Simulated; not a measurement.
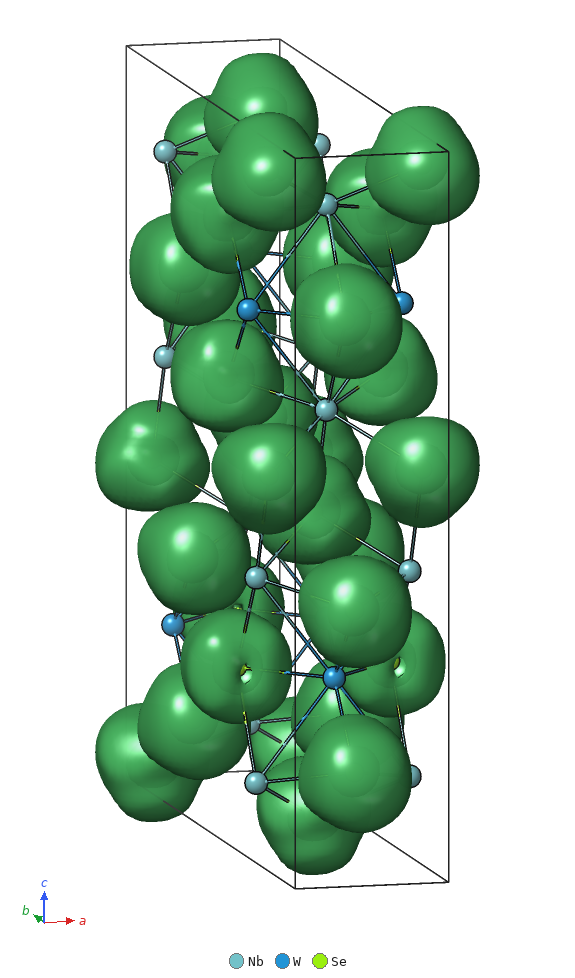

The picture shows: Nb2WSe5. Isosurface of the ELF at 0.65 (green), seen slightly off an axis. Core shells and regions of very low density are left out. Sticks mark near contacts.

Space group Cmcm; a generated structure, not necessarily the stable one.

All numbers below come from DFT PBE, scalar-relativistic, plane waves, PAW.

```xyz
32
Lattice="3.4336 0.0000 0.0000 0.0000 14.9127 0.0000 0.0000 0.0000 16.0838" Properties=species:S:1:pos:R:3 pbc="T T T"
Nb    0.0000   11.4761    9.8040
Nb    1.7168    4.0197    9.8040
Nb    0.0000   11.4761   14.3217
Nb    1.7168    4.0197   14.3217
Nb    0.0000    3.4366    1.7621
Nb    1.7168   10.8930    1.7621
Nb    0.0000    3.4366    6.2798
Nb    1.7168   10.8930    6.2798
W     0.0000    4.1298   12.0629
W     1.7168   11.5862   12.0629
W     0.0000   10.7830    4.0210
W     1.7168    3.3266    4.0210
Se    0.0000    5.9210   10.2751
Se    1.7168   13.3773   10.2751
Se    0.0000    5.9210   13.8506
Se    1.7168   13.3773   13.8506
Se    0.0000    9.7678   12.0629
Se    1.7168    2.3115   12.0629
Se    0.0000    2.3073   15.4142
Se    1.7168    9.7637   15.4142
Se    0.0000    2.3073    8.7115
Se    1.7168    9.7637    8.7115
Se    0.0000    8.9918    2.2332
Se    1.7168    1.5354    2.2332
Se    0.0000    8.9918    5.8087
Se    1.7168    1.5354    5.8087
Se    0.0000    5.1449    4.0210
Se    1.7168   12.6013    4.0210
Se    0.0000   12.6054    0.6696
Se    1.7168    5.1491    0.6696
Se    0.0000   12.6054    7.3723
Se    1.7168    5.1491    7.3723
```

What do the ELF domains correspond to?

The ELF exceeds this value in 20 regions wrapped around Se (the valence shell of each), counted in one cell of 32 atoms. Any copies at cell faces, edges or corners count once.

Values along some short contacts:
W–Se (2.50 Å): the ELF is about 0.50 at the midpoint. Nb–Se (2.60 Å): the ELF is about 0.40 at the midpoint.

Timing: the PBE cell relaxation behind this (16 atoms in its input) took 13 min of wall time on one thread of AMD EPYC 9R45 (Zen 5), with a peak memory of 2.3 GiB. Launch command: `dft run input.yaml --threads 1 --pin off --max-ram 2560MiB --backend cpu --events-out ev --progress --plain --runs-dir out`. The host was shared, so the time is rough. The program was a development build.
